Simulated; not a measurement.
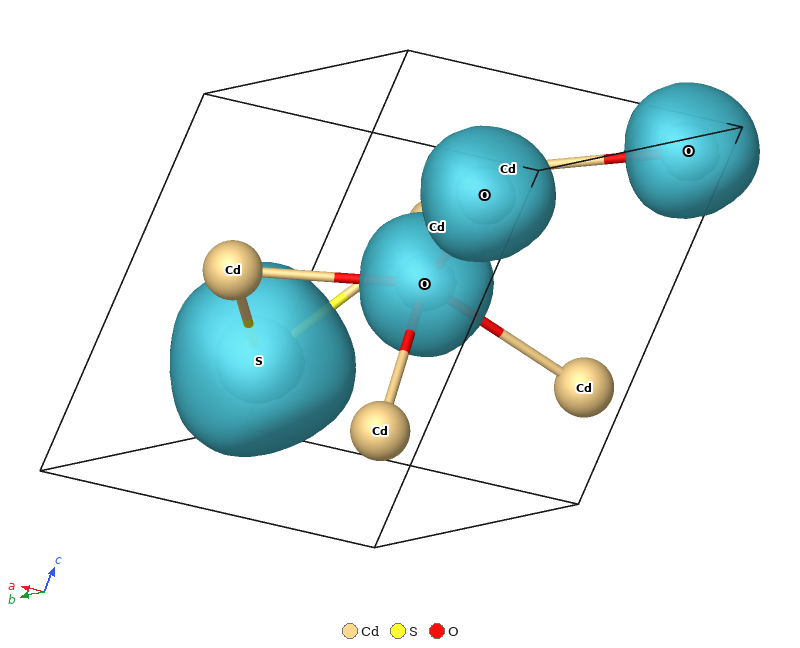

The picture shows: Cd$_{3}$SO$_{2}$. Isosurface of the ELF at 0.7 (cyan), seen at an oblique angle. Core shells and regions of very low density are left out. Sticks mark near contacts.

Space group Pm; a generated structure, not necessarily the stable one.

Level of theory: DFT PBE, scalar-relativistic, plane waves, PAW.

Core electrons are frozen (PAW), and the valence fields are smoothed inside the atomic spheres.

**Describe the localisation domains.**

The ELF exceeds this value in two regions wrapped around O (the valence shell of each) and one region wrapped around S (its valence shell), counted in one cell of 6 atoms. Regions shared between cells count once.

Values along some short contacts:
Cd–O (2.21 Å): the ELF peaks at about 0.85 in the valence shell of O, 0.6 Å from its nucleus, and drops to about 0.10 between the two atoms (no shared electron pair shows on this line). Cd–S (2.56 Å): the ELF peaks at about 0.90 in the valence shell of S, 0.8 Å from its nucleus, and is about 0.30 at the midpoint.

Time and hardware: the PBE cell relaxation behind this (6 atoms in its input) took 4.7 min of wall time on one thread of Intel Xeon Platinum 8375C (Ice Lake), with a peak memory of 0.73 GiB. The host was shared with other jobs. The program was a development build.
